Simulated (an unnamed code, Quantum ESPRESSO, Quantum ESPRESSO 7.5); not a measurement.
# Sc2CCl2 MXene, 1 layer in an electric field

Aim: how Sc2CCl2 MXene, 1 layer screens a field along its normal, and what the field does to its bands.

Program: Quantum ESPRESSO 7.5. Level of theory: plane-wave DFT, PBE, GBRV ultrasoft pseudopotentials (geometry and cross-check by the unnamed code with PAW datasets; geometry under PBE). Results are calculated unless marked as measured.

## 1. Starting point

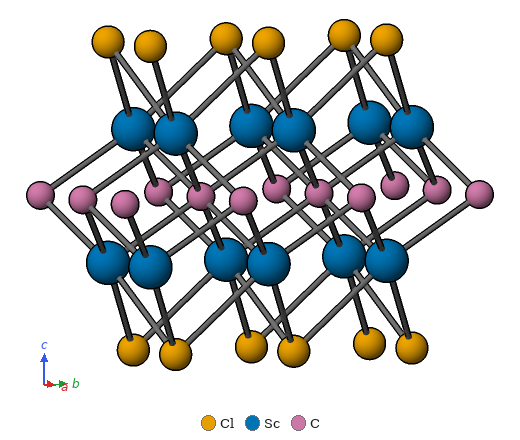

Start, viewed from the side, with the c axis up; chlorine orange, scandium blue, carbon pink. 2×3×1 cells are drawn. Some periodic images of atoms are drawn too.

The cell holds 5 atoms: 2 Cl, 2 Sc and 1 C. Cell: a = 3.226 Å, b = 3.226 Å, c = 23.029 Å, α = 90.0°, β = 90.0°, γ = 120.0°. It derives from Sc2CCl2. Vacuum lies along c.

## 2. Relaxation with the unnamed code

The geometry comes first, from a plane-wave PAW code, so that the later runs on this slab share one structure.

The input, input.yaml:

```yaml
crystal:
  lattice:
    - [3.22608, 0.0, 0.0]
    - [-1.61304, 2.7938672346, 0.0]
    - [0.0, 0.0, 23.0291262574]
  atoms:
    - { symbol: Cl, position: [0.3333333333, 0.6666666667, 0.3690978071] }
    - { symbol: Sc, position: [0.6666666667, 0.3333333333, 0.4447254228] }
    - { symbol: C, position: [0.0, 0.0, 0.5] }
    - { symbol: Sc, position: [0.3333333333, 0.6666666667, 0.5552745772] }
    - { symbol: Cl, position: [0.6666666667, 0.3333333333, 0.6309021929] }
kpoints:
  mp_grid: { grid: [12, 12, 1] }
hamiltonian:
  xc: pbe
scf:
  occupations: { method: fermi_dirac, width: 0.05 }
  convergence: { dr2_threshold: 1.0e-08 }
efield:
  axis: 3
  dipole_correction: true
  ramp_position: 0.97
  ramp_width: 0.04
relax:
  f_tol: 0.01
  cell: { fix: [c, alpha, beta] }
output:
  write_potential: true
  write_density: true
  volumetric_format: npy
```

Launch:

```bash
dft run input.yaml --threads 4 --pin off --max-ram 8192MiB --backend cpu --events-out ev --progress --plain --runs-dir out
```

Numbers of over 12 decimals in the logs are rounded to 6 here.

Output:

```text
Warning: relax.cell: scf.convergence.dr2_threshold = 1e-8 eV is looser than the 5e-10 eV advised for a relaxation that steers and ends on the stress (1e-10 eV for each atom of the cell: 5). What an SCF threshold leaves in a stress goes as its square root, and in the free energy as the threshold itself, and one threshold admits the most on a small cell: [figures from the program's tests cut] Set scf.convergence.dr2_threshold to 5e-10 eV or tighter. The threshold is an SCF's pass mark: one that does not reach it within its budget of iterations ends unconverged, or closes short of it on a stop that the run arms, and scf.convergence.dr2_threshold's page says what that costs each kind of run
Engine: dft, aarch64-unknown-linux-gnu
Pseudopotentials: kind: paw
Pseudopotential: Cl, paw, valence charge 7, recommended cutoff 420 eV (normal), Cl.paw
Pseudopotential: Sc, paw, valence charge 11, recommended cutoff 420 eV (normal), Sc.paw
Pseudopotential: C, paw, valence charge 4, recommended cutoff 420 eV (normal), C.paw
Functional definition: PBE
  parameter kappa = 0.804
  parameter beta = 0.066725
  exchange = pbe_x(kappa = kappa, mu = beta*pi^2/3)
  correlation = pbe_c(beta = beta)
Crystal: 5 atoms, lattice volume = 207.567 Å³
Basis set: ecut = 420 eV, 4109 PW (Γ), exchange–correlation on 48×48×320 points (8 copies of the dense FFT grid, shifted against one another)
Bands: 25, of which v1, the nominal top of the filled ones, is band 20 counted from 1 (19 counted from 0)
Symmetry: 6 space group operations
k-points: 19 of 144 (time reversal used)
Non-local potential: Cl, projectors of the file, l = 0: 2, l = 1: 2, l = 2: 2
Non-local potential: Sc, projectors of the file, l = 0: 3, l = 1: 2, l = 2: 3, l = 3: 1
Non-local potential: C, projectors of the file, l = 0: 2, l = 1: 2, l = 2: 1
PAW form: soft (Blöchl's): semilocal exchange-correlation on the pseudo side does not see the compensation charge
PAW one-centre angular grid: Cl, 110 points (default); XC on 64 Gauss nodes
PAW one-centre angular grid: Sc, 590 points (default); XC on 64 Gauss nodes
PAW one-centre angular grid: C, 110 points (default); XC on 64 Gauss nodes
Initial density: superposition of atomic densities (neutral atoms: chi_scale 0, normalization atom), corrected by the library's trained network
Initial wavefunctions: pseudopotential atomic-orbital guess
Functional: x = pbe(κ = 0.804, μ = 0.219515), c = pbe(β = 0.066725)
SCF iter   1: F=—  HF=-6688.825154 eV  |F-HF|=—  |Δ(HF+E_count)|=         —  Δρ=2.25e-3  dr2=5.67e-2  ethr=1.77e-3  p=-0.000 e·Å  D=-2.30e-5 V/Å  ΔV_dip=0.00 eV  dr2_dipole=3.53e-9  V_vac-E_F(+/−)=6.01/6.01 eV  ⟨swp⟩=6.1  Hψ=2299  notcnv=0
efield: sawtooth ramp at fractional position 0.9700 (set: `efield.ramp_position`, or a place that a band, a saddle search or an elastic batch's reference lends), width 0.0400; the density the first Hamiltonian is built on has a dipole p = -0.000 e·Å; the dipole correction subtracts the counter field D = -2.30e-5 V/Å, which shifts the + side's vacuum level by +0.00 eV against the − side's; the planar-averaged density in the ramp window peaks in size at 3.8e-6 e/Å³
preconditioner: auto → none  [insulator: Δε(μ)=0.404 eV  Ē_g=8.772 eV  σ=0.050 eV  W_gap=0.97  n_scr=14 (ndim 8)  ℏωp=12.6 eV  f_vac=0.600  D(μ)=0.03/eV (n_scr^D=0)  ε∞_Penn≈3.1]
SCF iter   2: F=—  HF=-6688.839901 eV  |F-HF|=—  |Δ(HF+E_count)|=   1.47e-2  Δρ=3.43e-3  dr2=1.19e-1  ethr=1.42e-4  p=0.000 e·Å  D=1.62e-5 V/Å  ΔV_dip=-0.00 eV  dr2_dipole=2.49e-8  V_vac-E_F(+/−)=5.14/5.14 eV  ⟨swp⟩=3.0  Hψ=982  notcnv=0  defer=10
SCF iter   3: F=—  HF=-6688.818693 eV  |F-HF|=—  |Δ(HF+E_count)|=   2.12e-2  Δρ=6.22e-4  dr2=1.58e-3  ethr=1.42e-4  p=-0.000 e·Å  D=-2.72e-5 V/Å  ΔV_dip=0.00 eV  dr2_dipole=2.32e-8  V_vac-E_F(+/−)=5.55/5.55 eV  ⟨swp⟩=2.5  Hψ=756  notcnv=0  defer=10
SCF iter   4: F=—  HF=-6688.818738 eV  |F-HF|=—  |Δ(HF+E_count)|=   4.46e-5  Δρ=3.58e-4  dr2=3.59e-4  ethr=3.95e-6  p=0.000 e·Å  D=7.38e-5 V/Å  ΔV_dip=-0.00 eV  dr2_dipole=4.99e-7  V_vac-E_F(+/−)=5.47/5.48 eV  ⟨swp⟩=2.0  Hψ=836  notcnv=0  defer=10
SCF iter   5: F=—  HF=-6688.818767 eV  |F-HF|=—  |Δ(HF+E_count)|=   2.95e-5  Δρ=1.36e-4  dr2=8.73e-5  ethr=8.97e-7  p=-0.000 e·Å  D=-2.67e-4 V/Å  ΔV_dip=0.01 eV  dr2_dipole=5.21e-6  V_vac-E_F(+/−)=5.45/5.44 eV  ⟨swp⟩=2.0  Hψ=664  notcnv=0  defer=10
SCF iter   6: F=—  HF=-6688.818788 eV  |F-HF|=—  |Δ(HF+E_count)|=   2.03e-5  Δρ=1.04e-4  dr2=2.11e-4  ethr=2.18e-7  p=0.001 e·Å  D=8.38e-4 V/Å  ΔV_dip=-0.02 eV  dr2_dipole=5.17e-5  V_vac-E_F(+/−)=5.43/5.45 eV  ⟨swp⟩=2.3  Hψ=643  notcnv=0  defer=10
SCF iter   7: F=—  HF=-6688.818768 eV  |F-HF|=—  |Δ(HF+E_count)|=   2.02e-5  Δρ=2.14e-5  dr2=1.92e-6  ethr=2.18e-7  p=0.000 e·Å  D=7.05e-5 V/Å  ΔV_dip=-0.00 eV  dr2_dipole=4.09e-7  V_vac-E_F(+/−)=5.44/5.44 eV  ⟨swp⟩=2.0  Hψ=522  notcnv=0  defer=10
SCF iter   8: F=—  HF=-6688.818703 eV  |F-HF|=—  |Δ(HF+E_count)|=   6.48e-5  Δρ=8.98e-6  dr2=2.27e-7  ethr=4.81e-9  p=-0.000 e·Å  D=-1.18e-5 V/Å  ΔV_dip=0.00 eV  dr2_dipole=1.27e-9  V_vac-E_F(+/−)=5.44/5.44 eV  ⟨swp⟩=2.0  Hψ=690  notcnv=0  defer=10
SCF iter   9: F=—  HF=-6688.818703 eV  |F-HF|=—  |Δ(HF+E_count)|=   1.72e-7  Δρ=5.89e-6  dr2=2.33e-7  ethr=5.67e-10  p=0.000 e·Å  D=5.29e-5 V/Å  ΔV_dip=-0.00 eV  dr2_dipole=3.61e-8  V_vac-E_F(+/−)=5.43/5.44 eV  ⟨swp⟩=2.6  Hψ=851  notcnv=0  defer=10
SCF iter  10: F=-6688.818703 eV  HF=-6688.818703 eV  |F-HF|=2.70e-9  |Δ(HF+E_count)|=   4.70e-8  Δρ=1.45e-6  dr2=6.54e-9  ethr=2.50e-11  p=0.000 e·Å  D=3.91e-6 V/Å  ΔV_dip=-0.00 eV  dr2_dipole=3.74e-11  V_vac-E_F(+/−)=5.43/5.44 eV  ⟨swp⟩=8.0  Hψ=3523  notcnv=0
SCF 1 converged in 10 iterations: F = -6688.818703 eV  dr2 = 6.54e-9
  greatest PAW one-centre occupation: 0.998 electrons in one spin orbital (limit 2), on the Sc atom at site 1 (counted from 0), in its partial waves of l = 0
relax step   1: F+E_penalty+E_count = -6688.81870288 eV  Δ(F+E_penalty+E_count) = +0.000e0 eV  max|allowed force component| = 1.463e-1 eV/Å  Δτ_max = 0.0000 Å  P = +4.261 GPa  Ω = 207.567 Å³  fix = [c, alpha, beta]  reactions: c -0.239 GPa  (10 SCF iters, accepted)
Crystal: 5 atoms, lattice volume = 228.281 Å³
Basis set: ecut = 420 eV, 4505 PW (Γ), exchange–correlation on 48×48×320 points (8 copies of the dense FFT grid, shifted against one another)
Initial density: handed on by an earlier stage of this run
Initial wavefunctions: those handed on with the density
iter 1 solved again at ethr=4.98e-4 eV; its pass at ethr=3.10e-3 eV (dr2=1.99e-1 eV) is discarded
[...]
relax step   3: F+E_penalty+E_count = -6689.34839018 eV  Δ(F+E_penalty+E_count) = -4.763e-2 eV  max|allowed force component| = 1.425e-1 eV/Å  Δτ_max = 0.0299 Å  P = -0.090 GPa  Ω = 235.468 Å³  energy of the carried Pulay correction = -4.733e-3 eV  fix = [c, alpha, beta]  reactions: c -0.423 GPa  (11 SCF iters, accepted)
[...]
relax step   4: F+E_penalty+E_count = -6689.35088104 eV  Δ(F+E_penalty+E_count) = -2.491e-3 eV  max|allowed force component| = 8.628e-3 eV/Å  Δτ_max = 0.0177 Å  P = -0.010 GPa  Ω = 236.413 Å³  energy of the carried Pulay correction = -4.883e-3 eV  fix = [c, alpha, beta]  reactions: c -0.039 GPa  (9 SCF iters, accepted)
[...]
relax step   5: F+E_penalty+E_count = -6689.35964706 eV  Δ(F+E_penalty+E_count) = -8.766e-3 eV  max|allowed force component| = 8.624e-3 eV/Å  Δτ_max = 0.0000 Å  P = +0.030 GPa  Ω = 236.413 Å³  fix = [c, alpha, beta]  reactions: c -0.021 GPa  stress off target by 5.60e-2 GPa on what of the cell is left free  SCF on the basis re-selected at this cell (its energy is not comparable with the rows above)  (7 SCF iters)
[...]
relax step   6: F+E_penalty+E_count = -6689.35967139 eV  Δ(F+E_penalty+E_count) = -2.433e-5 eV  max|allowed force component| = 4.785e-4 eV/Å  Δτ_max = 0.0020 Å  P = +0.004 GPa  Ω = 236.754 Å³  energy of the carried Pulay correction = -5.134e-5 eV  fix = [c, alpha, beta]  reactions: c +0.002 GPa  (7 SCF iters, accepted)
iter 1 solved again at ethr=8.80e-7 eV; its pass at ethr=3.10e-3 eV (dr2=3.52e-4 eV) is discarded
SCF iter   1: F=—  HF=-6689.359726 eV  |F-HF|=—  |Δ(HF+E_count)|=         —  Δρ=3.98e-6  dr2=1.20e-8  ethr=8.80e-7  p=-0.000 e·Å  D=-1.28e-6 V/Å  ΔV_dip=0.00 eV  dr2_dipole=1.92e-10  V_vac-E_F(+/−)=5.53/5.53 eV  ⟨swp⟩=3.3  Hψ=3550  notcnv=0
efield: sawtooth ramp at fractional position 0.9700 (set: `efield.ramp_position`, or a place that a band, a saddle search or an elastic batch's reference lends), width 0.0400; the density the first Hamiltonian is built on has a dipole p = -0.000 e·Å; the dipole correction subtracts the counter field D = -1.28e-6 V/Å, which shifts the + side's vacuum level by +0.00 eV against the − side's; the planar-averaged density in the ramp window peaks in size at 4.1e-7 e/Å³
eigensolver tolerance schedule: the retry pair's looser diagonalisation over-reported the residual by 29454.65 of it (diagonalisation noise at an unbounded share of the residual, at the tolerance the schedule requests for it); recorded, not acted on — ethr = c·dr2/N_el stays at c = 1.0e-1
preconditioner: auto → none  [insulator: Δε(μ)=0.897 eV  Ē_g=8.567 eV  σ=0.050 eV  W_gap=1.00  n_scr=14 (ndim 8)  ℏωp=11.8 eV  f_vac=0.611  D(μ)=0.00/eV (n_scr^D=0)  ε∞_Penn≈2.9]
SCF iter   2: F=—  HF=-6689.359718 eV  |F-HF|=—  |Δ(HF+E_count)|=   8.44e-6  Δρ=2.93e-6  dr2=3.64e-8  ethr=2.99e-11  p=0.000 e·Å  D=7.29e-6 V/Å  ΔV_dip=-0.00 eV  dr2_dipole=4.98e-9  V_vac-E_F(+/−)=5.53/5.53 eV  ⟨swp⟩=4.4  Hψ=1445  notcnv=0
SCF iter   3: F=—  HF=-6689.359719 eV  |F-HF|=—  |Δ(HF+E_count)|=   9.95e-7  Δρ=2.13e-6  dr2=2.64e-8  ethr=2.99e-11  p=-0.000 e·Å  D=-9.76e-6 V/Å  ΔV_dip=0.00 eV  dr2_dipole=5.82e-9  V_vac-E_F(+/−)=5.53/5.53 eV  ⟨swp⟩=2.1  Hψ=667  notcnv=0
SCF iter   4: F=-6689.359722 eV  HF=-6689.359719 eV  |F-HF|=2.66e-6  |Δ(HF+E_count)|=   4.24e-7  Δρ=1.59e-6  dr2=1.80e-9  ethr=2.50e-11  p=-0.000 e·Å  D=-1.13e-6 V/Å  ΔV_dip=0.00 eV  dr2_dipole=4.56e-11  V_vac-E_F(+/−)=5.53/5.53 eV  ⟨swp⟩=9.2  Hψ=3273  notcnv=0
SCF 7 converged in 4 iterations: F = -6689.359722 eV  dr2 = 1.80e-9
relax step   7: F+E_penalty+E_count = -6689.35972171 eV  Δ(F+E_penalty+E_count) = -5.031e-5 eV  max|allowed force component| = 4.671e-4 eV/Å  Δτ_max = 0.0000 Å  P = +0.004 GPa  Ω = 236.754 Å³  fix = [c, alpha, beta]  reactions: c +0.002 GPa  stress off target by 5.08e-3 GPa on what of the cell is left free  SCF on the basis re-selected at this cell (its energy is not comparable with the rows above)  (4 SCF iters)
basis re-selected at this cell: Δ(F+E_penalty+E_count) = -5.031e-5 eV, ΔP = +0.000 GPa vs the last step (what re-selecting the basis moved, of the pressure what is left beyond the Pulay correction that the steps carried, after the strain that the cell walked since its last selection, with what the two solves' SCF thresholds leave and, on support functions, any second-order correction that the steps lacked; it is no m [...]
WARN: The output density's exchange-correlation potential varies sharply where the density is thin. Do not read a vacuum level from v_tot or v_xc, or from such a field of the output density. On a cell that repeats whose density bears no net charge and no dipole along the vacuum's axis use v_es (v_loc + v_h of the components); under efield.dipole_correction with no amplitude use v_es + v_field, which holds any externa [...]
SCF converged after 4 iterations
Free energy (F): -6689.359722 eV
Harris-Foulkes:  -6689.359719 eV  (|F-HF|=2.66e-6)
Internal energy: -6689.359714 eV  (E = F + TS)
E sigma→0 (E₀):  -6689.359718 eV
Entropy (-TS):   -0.000008 eV (-0.002 meV/atom)
Fermi energy:    -0.426662 eV
Dipole field:    D = 0.000007 V/Å  (p = 0.000009 e·Å, saw-weighted, corrected)
Work function:   Φ+ = 5.5276 eV   Φ− = 5.5278 eV
Levels:          The Fermi level and band energies are counted from a zero that moves with the ramp; work functions are not
--- Per-component energies (eV) ---
  E_band       = -677.344168
  E_kinetic    = 934.691263
  E_local      = -28466.378920  (includes V_loc(G=0)·N_el)
  E_nonlocal   = 244.303903
  E_hartree    = 13702.645566
  E_xc         = -474.078717
  E_vxc        = -566.090574  (∫ρ·V_xc dr)
  E_paw        = -3326.551611  (= ΣΔE_a)
  E_vpaw       = -229.160908  (= ΣTr[D̂ρ^β])
  E_aug_tail   = 0.000205  (compensation charges beyond the density's cutoff)
  E_efield     = 0.000000  (sawtooth field / dipole correction)
  E_vefield    = -0.000066  (∫n·V_field dr)
  E_ewald      = 10696.008597
  E_smearing   = -0.000008  (= −TS)
  E_closure    = -0.000000  (closes the sum)
  Σ components = -6689.359722   (vs F -6689.359722, Δ=0.00e0)
--- Forces (eV/Å), atoms counted from 1 ---
  atom   1  Cl     0.00000000     0.00000000    -0.00030819
  atom   2  Sc     0.00000000    -0.00000000    -0.00044670
  atom   3  C      0.00000000     0.00000000     0.00002369
  atom   4  Sc     0.00000000     0.00000000     0.00046518
  atom   5  Cl    -0.00000000    -0.00000000     0.00025636
  max |Σ_I F_I| component: 9.67e-6 eV/Å
--- Stress (GPa, compression-positive) ---
        0.005076       0.000000       0.000000
        0.000000       0.005076       0.000000
        0.000000       0.000000       0.001877
  P = ⅓ Tr σ = 0.0040 GPa (0.040 kbar)
--- Band table (eV; the first three rows and the last of 19) ---
  k-point 0: bands = [... 16 lower, -3.1333, -1.7593, -0.8770, -0.8770, 1.5961, 1.5961, 1.8874, 2.9564, ... 1 higher]
  k-point 1: bands = [... 16 lower, -3.1726, -1.7173, -1.1043, -0.9337, 1.4740, 1.7078, 1.9505, 2.8823, ... 1 higher]
  k-point 2: bands = [... 16 lower, -3.2790, -1.6760, -1.5399, -1.0453, 1.1219, 1.9965, 2.1342, 2.8505, ... 1 higher]
  k-point 18: bands = [... 16 lower, -4.3042, -2.3481, -2.3481, -1.4047, 2.0982, 2.3863, 2.3863, 3.4247, ... 1 higher]
--- Relaxed structure (5 steps of the walk, 5 accepted, 2 SCFs on fresh bases) ---
  F+E_penalty+E_count = -6689.35972171 eV   max|allowed force component| = 4.671e-4 eV/Å   (the final SCF, on the basis selected at the relaxed cell)
  cell:  # Å, volume = 236.7536 Å³
    - [3.445437, 8.117825109229981e-18, 0]
    - [-1.722718, 2.983836, 0]
    - [0, 0, 23.0291262574]
  atoms:
    - { symbol: Cl, position: [0.333333, 0.666667, 0.374023] }
    - { symbol: Sc, position: [0.666667, 0.333333, 0.446591] }
    - { symbol: C, position: [0, 0, 0.500000] }
    - { symbol: Sc, position: [0.333333, 0.666667, 0.553409] }
    - { symbol: Cl, position: [0.666667, 0.333333, 0.625977] }
```

Elapsed: 20 s, on 4 threads of Arm Neoverse V1, shared host; peak memory 0.56 GiB.

Relaxation path:

```
step  energy less that of the first step (eV)  largest force component (eV/Å)  pressure (GPa)  volume (Å³)
   1                                   0.0000                          0.1463            4.26       207.57
   2                                  -0.4821                          0.5535            1.36       228.28
   3                                  -0.5297                          0.1425           -0.09       235.47
   4                                  -0.5322                          0.0086           -0.01       236.41
  5*                                  -0.5409                          0.0086            0.03       236.41
   6                                  -0.5410                          0.0005            0.00       236.75
  7*                                  -0.5410                          0.0005            0.00       236.75
```

Relaxation steps marked * repeat the geometry before them on a plane-wave basis chosen anew for their cell, so energy and pressure can jump there.

Forces are held to the 6 operations that the run works with; a distortion that breaks them can't arise in this run.

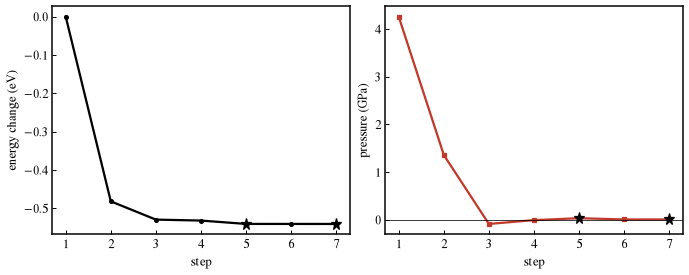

Energy and pressure along the relaxation. Stars mark steps on a basis chosen anew.

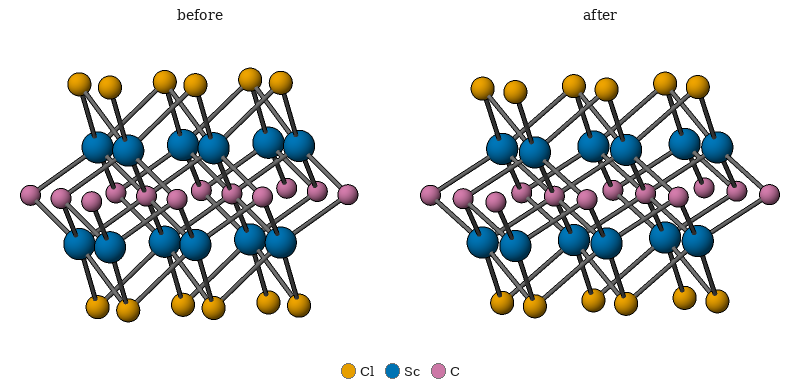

Before and after, at one scale.

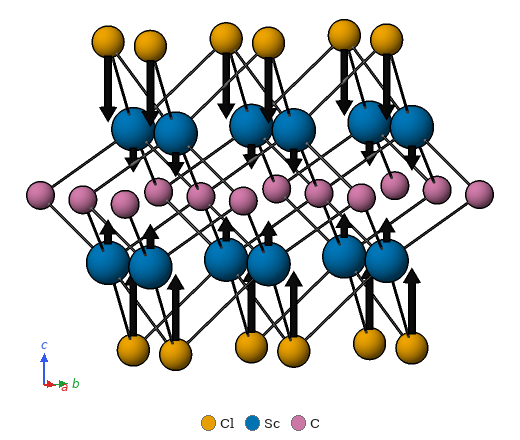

Displacements in the relaxation, exaggerated, measured against the changing cell; the longest in the cell stands for 0.11 Å. 2×3×1 cells are drawn. Some periodic images of atoms are drawn too.

```
cell as run  before  after  change
      a (Å)   3.226  3.445  +6.8 %
      b (Å)   3.226  3.445  +6.8 %
```

The atoms that moved most (Å, along periodic axes as changes of fractional coordinates times the final cell, across vacuum about the mean position):

```
atom     dx     dy      dz  length
 Cl1  0.000  0.000   0.113   0.113
 Cl5  0.000  0.000  -0.113   0.113
 Sc4  0.000  0.000  -0.043   0.043
 Sc2  0.000  0.000   0.043   0.043
```

Final coordinates:

```xyz
5
Lattice="3.4454 0.0000 0.0000 -1.7227 2.9838 0.0000 0.0000 0.0000 23.0291" Properties=species:S:1:pos:R:3
Cl    0.0000    1.9892    8.6134
Sc    1.7227    0.9946   10.2846
C     0.0000    0.0000   11.5146
Sc    0.0000    1.9892   12.7445
Cl    1.7227    0.9946   14.4157
```

This step gave:

```
free energy                                                      : -6689.3597 eV
Fermi energy                                                     : -0.4267 eV
gap by band count                                                : 0.8967 eV
symmetry operations                                              : 6
dipole along the normal                                          : 9.44e-6 e·Å
vacuum level at the upper face over a Fermi level inside the gap : 5.528 eV
vacuum level at the lower face over a Fermi level inside the gap : 5.528 eV
```

(Continued in part 2 of 7.)

[Logs are printed without paths, hosts, clocks, repeated set-up lines and the standing remarks that a program may print on its own settings, such as how far it seeks lower states.]

[Hosts, paths, dates, database ids (printed as entryN), source tags and the programs' standing remarks are cut or masked in the printed files.]

[Maps of the electrostatic potential energy from the unnamed code leave out the sawtooth potential of an applied field or a dipole correction, so their vacuum need not be flat; planar profiles and work functions include it.]
